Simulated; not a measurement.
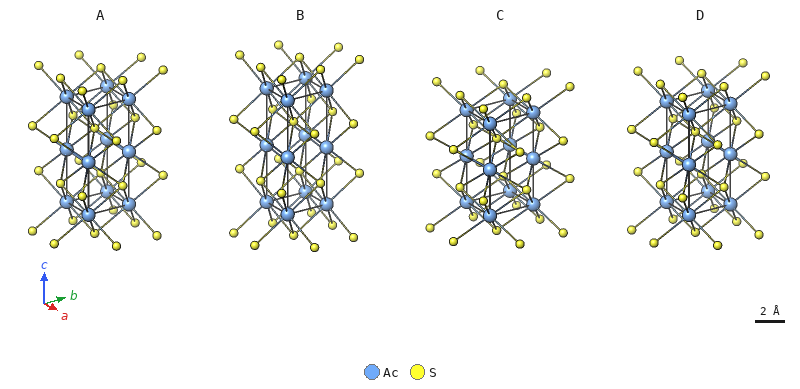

4 geometries from one relaxation of a crystal of AcS (built on the NiAs type) (coarse preliminary run), in shuffled order. Style: ball-and-stick. Shown: the cell of the calculation, slightly off an axis.

The calculation used an electronic-structure code, DFT PBEsol, scalar-relativistic, plane waves, PAW. Settings: plane-wave cutoff 600 eV; k-point mesh 4 × 4 × 4; occupations gaussian; smearing width 0.05 eV; no spin polarisation; cell relaxed at fixed volume; force threshold 0.04 eV/Å; at most 40 steps.

> Order the frames from highest to lowest energy.

C, D, A, B. They are steps 0, 2, 3, 7, at +0.763 eV per cell of the calculation, +0.154 eV per cell of the calculation, +56.7 meV per cell of the calculation relative to the last. Over 6 accepted moves (7 points after the start) the energy falls by 0.763 eV per cell of the calculation. All forces vanish by symmetry, so only the cell relaxes. Pressure: −4.80 GPa at the start and −8.35 GPa at the end. At 1 point the geometry stayed and the basis and grid were re-selected for the new cell (energy shift of 8.3 meV per cell of the calculation at most each time). The atoms keep their places relative to the cell (all moves are under 0.005 Å). The drawn cell changes at constant volume: a = b 4.782 → 4.301 Å (−10.1 %), c 6.665 → 8.241 Å (+23.6 %). Near-neighbour distances that change, for instance: Ac–Ac 3.332 → 4.120 Å. Bond angles that change, for instance: Ac–S–Ac 62.2° → 79.4°, S–Ac–S 95.7° → 83.6°, Ac–S–Ac 95.7° → 83.6°. The space group stays P6_3/mmc (No. 194).

Cost: a run of the PBEsol fixed-volume relaxation behind this (4 atoms in its input) took 33 s (wall time) on 4 threads of Arm Neoverse N1. Command: `dft run input.yaml --threads 4 --pin off --max-ram 4096MiB --backend cpu --events-out ev --progress --plain --runs-dir out`. The host was shared, so the time is rough. The program was a development build.
